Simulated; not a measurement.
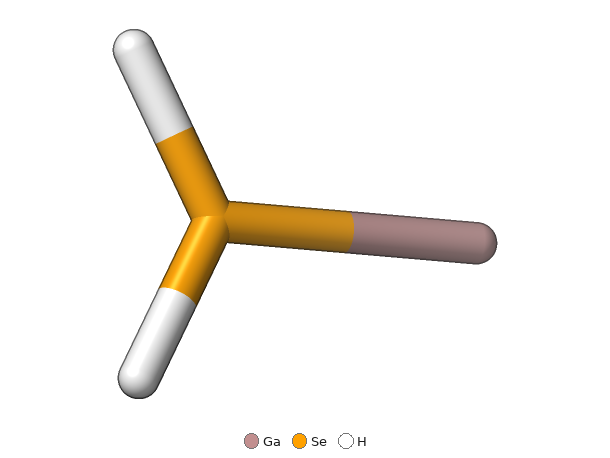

The picture shows the input geometry.

Input file:

```yaml
crystal:
  periodic: [false, false, false]
  atoms:
    - {symbol: Ga, position_ang: [1.906803, -0.315311, 0.770917]}
    - {symbol: Se, position_ang: [-0.202013, 0.033387, -0.081695]}
    - {symbol: H, position_ang: [-1.308591, -0.851175, 0.440928]}
    - {symbol: H, position_ang: [-0.353445, 1.126015, -1.112874]}
basis:
  gaussian: {orbitals: def2-SVP}
magnetization: {spin_polarized: true, initial_magnetization: 1}
hamiltonian: {xc: pbe, dispersion: d4}
relax: {f_tol: 0.03, max_steps: 250}
```

Command:

```sh
dft run in.yaml --threads 2 --pin off --events-out ev --progress --plain --max-ram 4352MiB
```

What the program printed (its end):

```
mean field -117726.54811949 eV, -4326.3708454710 hartree, gradient 1.6e-5 eV, S^2 0.752161; 6 other end points of the search recorded, 0 dependent functions left out
the calculation of the forces begins
reference -117726.54814972 eV, -4326.3708465818 hartree; 34, 33 occupied and 40, 41 virtual orbitals, 817 factors
Total energy: -117726.62698373 eV, -4326.3737436784 hartree
Atom 0 at     2.192488    -0.268261     1.006404 Å, force    -0.010647     0.000587    -0.005798 eV/Å
Atom 1 at    -0.117359    -0.295467    -0.448120 Å, force    -0.008309     0.009683     0.007214 eV/Å
Atom 2 at    -1.389984    -0.495455     0.337579 Å, force     0.012207     0.000515    -0.005148 eV/Å
Atom 3 at    -0.642391     1.052099    -0.878587 Å, force     0.006748    -0.010785     0.003732 eV/Å
Dipole moment:    -0.339119     0.118455    -0.057730 e Å
```

Run time: the run behind this (4 atoms in its input) took 27 s of wall time on 2 threads of Arm Neoverse V1. The host was shared, and the program was a development build.
